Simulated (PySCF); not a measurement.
# Geometry relaxation, with input and output: CH$_{3}$AlSe

System: CH$_{3}$AlSe.
Method: RKS PBE0-D4/def2-TZVP, density fitting (PySCF 2.14.0).

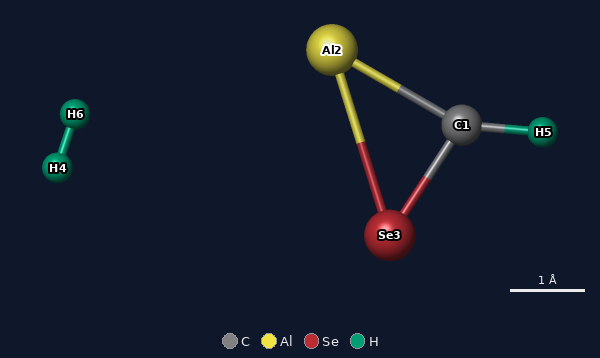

*The input geometry (ball-and-stick view, seen on its broad side; atoms are numbered from 1 in the order of the input). Sticks mark near contacts.*

Bond lengths as drawn: Al–C 2.06 Å, Al–Se 2.67 Å, C–H 1.11 Å, C–Se 1.80 Å and H–H 0.77 Å.

Input file:
```python
import json, numpy as np
from pyscf import gto, scf, dft, mp, cc
EV, BOHR = 27.211386245988, 0.529177210903
mol = gto.M(atom="""
C 0.407366 0.281577 -1.511831
Al -0.014981 1.385108 0.173456
Se 0.494178 -1.159984 -0.436884
H 0.186122 0.018695 4.039245
H 0.595904 0.131000 -2.596628
H 0.129591 0.729960 3.752033
""", basis="def2-tzvp", charge=0, spin=0, max_memory=4335, verbose=0)
def mean_field(mol, dm=None):
    mf = dft.RKS(mol, xc="pbe0").density_fit()
    mf.conv_tol = 1e-9; mf.grids.level = 4
    mf.kernel(dm0=dm)
    if not mf.converged: mf = mf.newton().run(mf.mo_coeff, mf.mo_occ)
    assert mf.converged
    return mf
def d4(mol):
    from pyscf.dispersion.dftd4 import DFTD4Dispersion
    real = gto.M(atom=[(mol.atom_pure_symbol(i), mol.atom_coord(i)) for i in range(6)], unit='B', charge=mol.charge, spin=None, basis='def2-svp', verbose=0)
    r = DFTD4Dispersion(real, xc="pbe0", atm=True).get_dispersion(grad=True); return r["energy"], r["gradient"]
def energy_and_gradient(mol, dm=None):
    mf = mean_field(mol, dm); e, g = d4(mol)
    return mf, (mf.e_tot + e) * EV, (mf.nuc_grad_method().kernel()[:6] + g) * EV / BOHR
out = {}
# rational-function steps on a BFGS-updated Hessian; the first Hessian (eV/A^2) comes from GFN2-xTB
H = np.load("h0.npy"); x = mol.atom_coords(unit="A").ravel(); dm = old = None; trust = 0.2; steps = []
for it in range(90):
    mol.set_geom_(x.reshape(-1, 3), unit="A"); mf, e, g = energy_and_gradient(mol, dm); g = g.ravel(); dm = mf.make_rdm1()
    print(f"relax step {it + 1}: E = {e:.6f} eV, largest force component {abs(g).max():.4f} eV/A", flush=True); steps.append([e, x.reshape(-1, 3).tolist(), (-g).reshape(-1, 3).tolist()])
    if abs(g).max() < 0.008: out['converged'] = True; break
    if old is not None:
        s, z = x - old[0], g - old[1]
        if s @ z > 1e-8: H = H + np.outer(z, z) / (s @ z) - np.outer(H @ s, H @ s) / (s @ H @ s)
        trust = max(0.03, trust / 2) if e > old[2] + 1e-4 else min(0.35, trust * 1.3)
    w, V = np.linalg.eigh(H); w = np.maximum(abs(w), 0.08); f = V.T @ g; M = np.diag(np.append(w, 0.0)); M[-1, :-1] = M[:-1, -1] = f
    dx = V @ (-f / (w - np.linalg.eigvalsh(M)[0])); big = np.linalg.norm(dx.reshape(-1, 3), axis=1).max(); dx *= min(1, trust / big)
    old = (x, g, e); x = x + dx
out.update(energy=e, forces=steps[-1][2], positions=steps[-1][1], steps=steps)
out['s2'] = mf.spin_square()[0]; out['nelec'] = mol.nelec
print(f"Total energy {out['energy']:.6f} eV, <S^2> {out['s2']:.4f}")
json.dump(out, open("out.json", "w"), default=float)
```

Launch command:
```bash
OMP_NUM_THREADS=2 python run.py
```

Log:
```
relax step 1: E = -73018.495360 eV, largest force component 0.7104 eV/A
relax step 2: E = -73018.523036 eV, largest force component 0.1869 eV/A
relax step 3: E = -73018.525019 eV, largest force component 0.1087 eV/A
relax step 4: E = -73018.525649 eV, largest force component 0.0612 eV/A
relax step 5: E = -73018.526915 eV, largest force component 0.0504 eV/A
relax step 6: E = -73018.528669 eV, largest force component 0.1087 eV/A
relax step 7: E = -73018.530316 eV, largest force component 0.0809 eV/A
relax step 8: E = -73018.531196 eV, largest force component 0.1726 eV/A
relax step 9: E = -73018.532425 eV, largest force component 0.0670 eV/A
relax step 10: E = -73018.532824 eV, largest force component 0.0891 eV/A
relax step 11: E = -73018.533928 eV, largest force component 0.0683 eV/A
relax step 12: E = -73018.534398 eV, largest force component 0.0457 eV/A
relax step 13: E = -73018.534903 eV, largest force component 0.0259 eV/A
relax step 14: E = -73018.535265 eV, largest force component 0.0597 eV/A
relax step 15: E = -73018.535615 eV, largest force component 0.0254 eV/A
relax step 16: E = -73018.535751 eV, largest force component 0.0614 eV/A
relax step 17: E = -73018.535887 eV, largest force component 0.0192 eV/A
relax step 18: E = -73018.535979 eV, largest force component 0.0272 eV/A
relax step 19: E = -73018.536052 eV, largest force component 0.0091 eV/A
relax step 20: E = -73018.536111 eV, largest force component 0.0167 eV/A
relax step 21: E = -73018.536155 eV, largest force component 0.0173 eV/A
relax step 22: E = -73018.536207 eV, largest force component 0.0091 eV/A
relax step 23: E = -73018.536264 eV, largest force component 0.0235 eV/A
relax step 24: E = -73018.536316 eV, largest force component 0.0226 eV/A
relax step 25: E = -73018.536356 eV, largest force component 0.0105 eV/A
relax step 26: E = -73018.536386 eV, largest force component 0.0028 eV/A
```

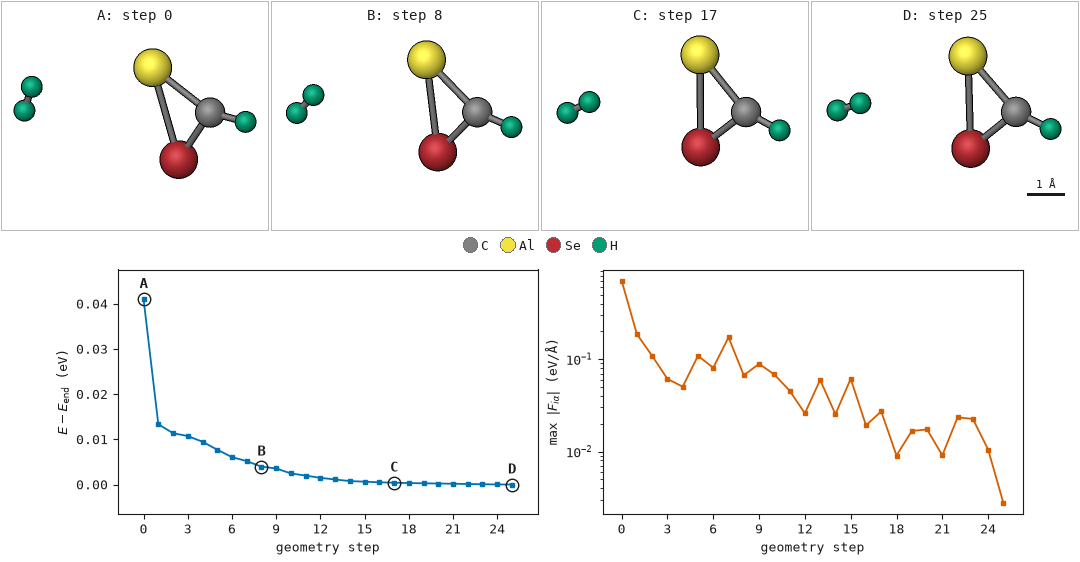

*Frames of the relaxation (ball-and-stick view, seen at a tilt) above the curves, on which the letters mark them (the first geometry is step 0 here and step 1 in the log).*

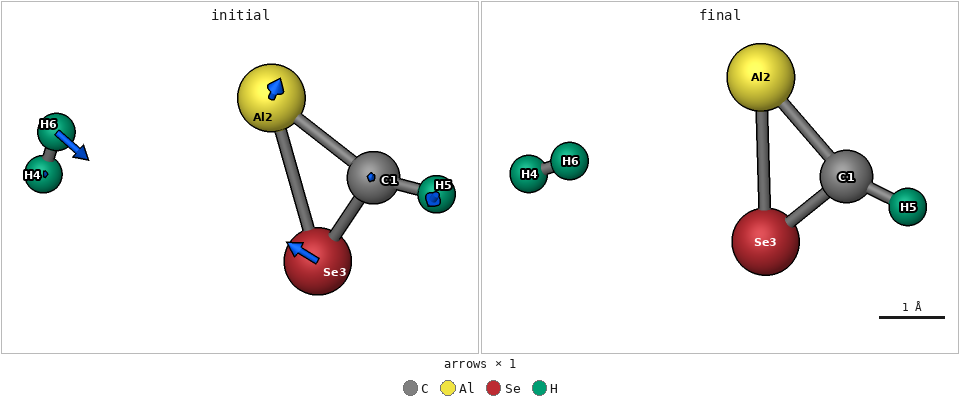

*Before (left) and after (right) the relaxation, at one scale (ball-and-stick view, seen at a tilt). The blue arrows give the displacements, at true length.*

The energy falls by 0.041 eV in 25 geometry steps. The largest force component goes from 0.71 to 0.0028 eV/Å. The largest move after the best rigid fit is that of H6, 0.68 Å. Largest moves by element: H 0.68 Å, Se 0.59 Å, Al 0.44 Å, C 0.13 Å. Among the contacts that change: Al2–Se3 2.666 → 2.623 Å, C1–Al2 2.058 → 2.032 Å, H4–H6 0.769 → 0.747 Å, C1–Se3 1.800 → 1.779 Å. (Atoms are counted from 1 in the order of the input.)

```
Total energy -73018.536386 eV, <S^2> 0.0000
```

Trajectory as extended XYZ (Å, eV, eV/Å), 26 frames, from step=1 to step=26:
```
6
Properties=species:S:1:pos:R:3:forces:R:3 step=1 energy=-73018.49536
C     0.4074    0.2816   -1.5118    0.1000  -0.3705  -0.0979
Al   -0.0150    1.3851    0.1735    0.0666  -0.2483  -0.2191
Se    0.4942   -1.1600   -0.4369   -0.0541   0.5803  -0.3186
H     0.1861    0.0187    4.0392   -0.0531   0.7022  -0.2653
H     0.5959    0.1310   -2.5966   -0.1136   0.0467   0.6315
H     0.1296    0.7300    3.7520    0.0541  -0.7104   0.2692
6
Properties=species:S:1:pos:R:3:forces:R:3 step=2 energy=-73018.52304
C     0.4140    0.2828   -1.5433   -0.0291   0.0349   0.1164
Al   -0.0194    1.3937    0.1019   -0.0093   0.0652   0.0041
Se    0.4829   -1.1052   -0.4320    0.0140  -0.0714  -0.0070
H     0.1897    0.0206    4.0988    0.0187  -0.1869   0.0993
H     0.6000    0.1014   -2.5988    0.0239  -0.0234  -0.1104
H     0.1309    0.6923    3.7919   -0.0181   0.1814  -0.1025
6
Properties=species:S:1:pos:R:3:forces:R:3 step=3 energy=-73018.52502
C     0.4129    0.2710   -1.5419    0.0007   0.0135  -0.0131
Al   -0.0277    1.4268    0.0716    0.0074  -0.0292  -0.0109
Se    0.4857   -1.1045   -0.4159   -0.0063   0.0159   0.0232
H     0.1948    0.0282    4.1265   -0.0085   0.1043  -0.0433
H     0.6045    0.0757   -2.5979   -0.0023   0.0040   0.0062
H     0.1274    0.6866    3.7743    0.0089  -0.1087   0.0378
6
Properties=species:S:1:pos:R:3:forces:R:3 step=4 energy=-73018.52565
C     0.4129    0.2760   -1.5323    0.0059  -0.0256  -0.0097
Al   -0.0210    1.4377    0.0774    0.0016  -0.0031  -0.0012
Se    0.4749   -1.0935   -0.3958   -0.0027   0.0298  -0.0144
H     0.1942    0.0166    4.1051   -0.0032   0.0566  -0.0179
H     0.6041    0.0729   -2.5876   -0.0052   0.0032   0.0307
H     0.1311    0.6718    3.7495    0.0036  -0.0612   0.0126
6
Properties=species:S:1:pos:R:3:forces:R:3 step=5 energy=-73018.52691
C     0.4110    0.2850   -1.5143    0.0042  -0.0345   0.0066
Al   -0.0195    1.4704    0.0785   -0.0020   0.0172   0.0014
Se    0.4649   -1.0644   -0.3525    0.0018   0.0228  -0.0349
H     0.2001   -0.0070    4.0787   -0.0026   0.0458  -0.0150
H     0.6026    0.0633   -2.5657   -0.0045  -0.0010   0.0329
H     0.1339    0.6294    3.6915    0.0029  -0.0504   0.0092
6
Properties=species:S:1:pos:R:3:forces:R:3 step=6 energy=-73018.52867
C     0.4076    0.2948   -1.4940    0.0016  -0.0158   0.0121
Al   -0.0214    1.5212    0.0685    0.0001   0.0064  -0.0032
Se    0.4591   -1.0256   -0.3002    0.0011   0.0165  -0.0232
H     0.2099   -0.0333    4.0632   -0.0110   0.1047  -0.0649
H     0.5994    0.0482   -2.5395   -0.0034  -0.0030   0.0218
H     0.1353    0.5680    3.6208    0.0113  -0.1087   0.0577
6
Properties=species:S:1:pos:R:3:forces:R:3 step=7 energy=-73018.53032
C     0.4039    0.3087   -1.4725   -0.0113   0.0809  -0.0048
Al   -0.0221    1.5762    0.0596    0.0076  -0.0316  -0.0147
Se    0.4579   -0.9859   -0.2567   -0.0024  -0.0376   0.0683
H     0.2178   -0.0651    4.0431   -0.0001   0.0117   0.0017
H     0.5935    0.0419   -2.5115    0.0056  -0.0079  -0.0411
H     0.1367    0.4999    3.5612    0.0004  -0.0153  -0.0094
6
Properties=species:S:1:pos:R:3:forces:R:3 step=8 energy=-73018.53120
C     0.4002    0.3141   -1.4467   -0.0006  -0.0018   0.0108
Al   -0.0236    1.6244    0.0521    0.0139  -0.0562  -0.0279
Se    0.4567   -0.9491   -0.1932   -0.0075   0.0525  -0.0065
H     0.2254   -0.0802    4.0102   -0.0265   0.1692  -0.1542
H     0.5880    0.0169   -2.4801   -0.0062   0.0092   0.0305
H     0.1379    0.4531    3.4853    0.0269  -0.1726   0.1472
6
Properties=species:S:1:pos:R:3:forces:R:3 step=9 energy=-73018.53242
C     0.3977    0.3254   -1.4243    0.0087  -0.0651   0.0042
Al   -0.0195    1.6342    0.0736    0.0044  -0.0140  -0.0082
Se    0.4534   -0.9339   -0.1640   -0.0043   0.0670  -0.0490
H     0.2259   -0.1024    3.9555    0.0014   0.0000   0.0143
H     0.5823    0.0221   -2.4573   -0.0093   0.0166   0.0564
H     0.1434    0.4354    3.4442   -0.0009  -0.0042  -0.0179
6
Properties=species:S:1:pos:R:3:forces:R:3 step=10 energy=-73018.53282
C     0.3924    0.3506   -1.4062   -0.0037   0.0520  -0.0354
Al   -0.0230    1.6466    0.0950   -0.0139   0.0539   0.0338
Se    0.4597   -0.9083   -0.1549    0.0066  -0.0891   0.0769
H     0.2336   -0.1380    3.9317   -0.0071   0.0488  -0.0350
H     0.5744    0.0544   -2.4375    0.0104  -0.0122  -0.0736
H     0.1457    0.3820    3.4003    0.0077  -0.0531   0.0332
6
Properties=species:S:1:pos:R:3:forces:R:3 step=11 energy=-73018.53393
C     0.3909    0.3530   -1.3968   -0.0028   0.0172   0.0228
Al   -0.0213    1.6917    0.0766    0.0042  -0.0183  -0.0133
Se    0.4545   -0.8793   -0.1143   -0.0020   0.0115  -0.0003
H     0.2349   -0.1549    3.9178   -0.0098   0.0647  -0.0551
H     0.5724    0.0336   -2.4233    0.0003  -0.0067  -0.0086
H     0.1508    0.3475    3.3681    0.0103  -0.0683   0.0542
6
Properties=species:S:1:pos:R:3:forces:R:3 step=12 energy=-73018.53440
C     0.3891    0.3649   -1.3928    0.0025  -0.0104  -0.0012
Al   -0.0216    1.7188    0.0668    0.0046  -0.0187  -0.0101
Se    0.4555   -0.8546   -0.0976   -0.0030   0.0257  -0.0116
H     0.2373   -0.1780    3.9125   -0.0063   0.0426  -0.0331
H     0.5684    0.0337   -2.4170   -0.0043   0.0064   0.0233
H     0.1553    0.3122    3.3527    0.0066  -0.0457   0.0323
6
Properties=species:S:1:pos:R:3:forces:R:3 step=13 energy=-73018.53490
C     0.3868    0.3791   -1.3930    0.0025  -0.0077   0.0024
Al   -0.0225    1.7463    0.0530    0.0015  -0.0080  -0.0004
Se    0.4603   -0.8270   -0.0860   -0.0022   0.0165  -0.0063
H     0.2385   -0.2034    3.9166   -0.0032   0.0237  -0.0143
H     0.5638    0.0382   -2.4138   -0.0018   0.0013   0.0055
H     0.1606    0.2685    3.3419    0.0034  -0.0259   0.0128
6
Properties=species:S:1:pos:R:3:forces:R:3 step=14 energy=-73018.53526
C     0.3855    0.3882   -1.3920    0.0014  -0.0082  -0.0149
Al   -0.0190    1.7722    0.0390    0.0005   0.0009   0.0019
Se    0.4650   -0.8007   -0.0703    0.0000   0.0013   0.0025
H     0.2370   -0.2188    3.9204   -0.0080   0.0548  -0.0597
H     0.5574    0.0334   -2.4092   -0.0016   0.0071   0.0119
H     0.1666    0.2288    3.3235    0.0081  -0.0562   0.0579
6
Properties=species:S:1:pos:R:3:forces:R:3 step=15 energy=-73018.53562
C     0.3850    0.3924   -1.3953   -0.0049   0.0097  -0.0103
Al   -0.0137    1.7921    0.0220   -0.0013   0.0143   0.0016
Se    0.4745   -0.7778   -0.0585    0.0041  -0.0254   0.0143
H     0.2326   -0.2270    3.9273   -0.0007   0.0079   0.0000
H     0.5504    0.0244   -2.4084    0.0024   0.0016  -0.0035
H     0.1720    0.1943    3.3133    0.0006  -0.0085  -0.0024
6
Properties=species:S:1:pos:R:3:forces:R:3 step=16 energy=-73018.53575
C     0.3830    0.3891   -1.3925    0.0002  -0.0060   0.0453
Al   -0.0125    1.8111    0.0047    0.0003  -0.0019  -0.0036
Se    0.4879   -0.7607   -0.0370   -0.0010   0.0161  -0.0292
H     0.2292   -0.2241    3.9268   -0.0060   0.0450  -0.0614
H     0.5455    0.0074   -2.4007    0.0010  -0.0087  -0.0112
H     0.1742    0.1710    3.2927    0.0059  -0.0449   0.0599
6
Properties=species:S:1:pos:R:3:forces:R:3 step=17 energy=-73018.53589
C     0.3851    0.3874   -1.3885   -0.0005   0.0033   0.0086
Al   -0.0074    1.8123    0.0062    0.0007  -0.0029  -0.0010
Se    0.4881   -0.7615   -0.0336   -0.0001   0.0006  -0.0021
H     0.2276   -0.2227    3.9190   -0.0025   0.0188  -0.0192
H     0.5459    0.0042   -2.3966    0.0003  -0.0014  -0.0052
H     0.1734    0.1678    3.2836    0.0023  -0.0187   0.0188
6
Properties=species:S:1:pos:R:3:forces:R:3 step=18 energy=-73018.53598
C     0.3862    0.3818   -1.3884    0.0014  -0.0039  -0.0242
Al   -0.0001    1.8174   -0.0044   -0.0005   0.0029   0.0064
Se    0.4998   -0.7564   -0.0259    0.0005  -0.0071   0.0123
H     0.2223   -0.2117    3.9229   -0.0029   0.0212  -0.0272
H     0.5404   -0.0101   -2.3946   -0.0010   0.0074   0.0056
H     0.1739    0.1570    3.2738    0.0027  -0.0207   0.0269
6
Properties=species:S:1:pos:R:3:forces:R:3 step=19 energy=-73018.53605
C     0.3846    0.3752   -1.3878    0.0035  -0.0085   0.0016
Al    0.0033    1.8175   -0.0099   -0.0020   0.0046   0.0091
Se    0.5140   -0.7547   -0.0189   -0.0010   0.0048  -0.0055
H     0.2199   -0.1997    3.9235   -0.0007   0.0023   0.0050
H     0.5335   -0.0209   -2.3927   -0.0003  -0.0018  -0.0054
H     0.1730    0.1530    3.2667    0.0006  -0.0016  -0.0048
6
Properties=species:S:1:pos:R:3:forces:R:3 step=20 energy=-73018.53611
C     0.3844    0.3692   -1.3889   -0.0010   0.0161  -0.0014
Al    0.0148    1.8195   -0.0147   -0.0006  -0.0002   0.0015
Se    0.5181   -0.7537   -0.0157    0.0014  -0.0123   0.0099
H     0.2130   -0.1870    3.9296   -0.0018   0.0123  -0.0167
H     0.5266   -0.0317   -2.3927    0.0005  -0.0048  -0.0100
H     0.1756    0.1479    3.2622    0.0016  -0.0113   0.0166
6
Properties=species:S:1:pos:R:3:forces:R:3 step=21 energy=-73018.53615
C     0.3836    0.3643   -1.3898   -0.0026   0.0109  -0.0115
Al    0.0200    1.8147   -0.0142   -0.0008   0.0049   0.0015
Se    0.5243   -0.7572   -0.0162    0.0028  -0.0173   0.0117
H     0.2101   -0.1752    3.9327   -0.0011   0.0061  -0.0056
H     0.5198   -0.0383   -2.3941    0.0008   0.0002  -0.0015
H     0.1766    0.1515    3.2615    0.0009  -0.0051   0.0053
6
Properties=species:S:1:pos:R:3:forces:R:3 step=22 energy=-73018.53621
C     0.3817    0.3585   -1.3898   -0.0012   0.0014  -0.0034
Al    0.0227    1.8092   -0.0136   -0.0011   0.0059   0.0030
Se    0.5347   -0.7613   -0.0157    0.0018  -0.0091   0.0033
H     0.2065   -0.1611    3.9349   -0.0009   0.0042  -0.0026
H     0.5128   -0.0450   -2.3943    0.0007   0.0005  -0.0027
H     0.1769    0.1550    3.2586    0.0007  -0.0032   0.0025
6
Properties=species:S:1:pos:R:3:forces:R:3 step=23 energy=-73018.53626
C     0.3788    0.3538   -1.3891   -0.0009   0.0066   0.0104
Al    0.0263    1.8003   -0.0066   -0.0006   0.0012   0.0020
Se    0.5456   -0.7700   -0.0198    0.0007  -0.0050   0.0053
H     0.2007   -0.1459    3.9362    0.0002  -0.0080   0.0234
H     0.5041   -0.0465   -2.3952    0.0010  -0.0038  -0.0177
H     0.1787    0.1592    3.2554   -0.0003   0.0088  -0.0235
6
Properties=species:S:1:pos:R:3:forces:R:3 step=24 energy=-73018.53632
C     0.3757    0.3491   -1.3892    0.0002  -0.0007   0.0179
Al    0.0327    1.7970   -0.0051    0.0006  -0.0044  -0.0002
Se    0.5602   -0.7728   -0.0200   -0.0011   0.0066  -0.0055
H     0.1932   -0.1299    3.9405   -0.0007   0.0107  -0.0226
H     0.4917   -0.0521   -2.3962    0.0005  -0.0026  -0.0121
H     0.1823    0.1551    3.2492    0.0005  -0.0099   0.0225
6
Properties=species:S:1:pos:R:3:forces:R:3 step=25 energy=-73018.53636
C     0.3736    0.3472   -1.3887   -0.0001  -0.0048   0.0105
Al    0.0345    1.7895    0.0016    0.0001  -0.0005   0.0011
Se    0.5656   -0.7789   -0.0239   -0.0005   0.0050  -0.0061
H     0.1918   -0.1228    3.9399   -0.0003   0.0024  -0.0028
H     0.4853   -0.0507   -2.3978    0.0006  -0.0006  -0.0056
H     0.1835    0.1597    3.2482    0.0002  -0.0018   0.0028
6
Properties=species:S:1:pos:R:3:forces:R:3 step=26 energy=-73018.53639
C     0.3718    0.3463   -1.3890   -0.0004   0.0003  -0.0013
Al    0.0393    1.7826    0.0090   -0.0002   0.0011   0.0010
Se    0.5715   -0.7851   -0.0302    0.0008  -0.0028   0.0021
H     0.1871   -0.1158    3.9415    0.0000   0.0018  -0.0023
H     0.4784   -0.0472   -2.4005   -0.0001   0.0007  -0.0018
H     0.1856    0.1600    3.2471   -0.0001  -0.0014   0.0022
```

Summary:

- outcome: converged
- total energy: −73018.5364 eV
- largest force (length of the vector) at the end: 0.004 eV/Å
- hardware: 2 threads of Intel Xeon @ 3.00GHz, 31 GiB of memory available, shared host
- wall time: 5.9 min (CPU time 11 min)
- peak memory: 1.2 GiB
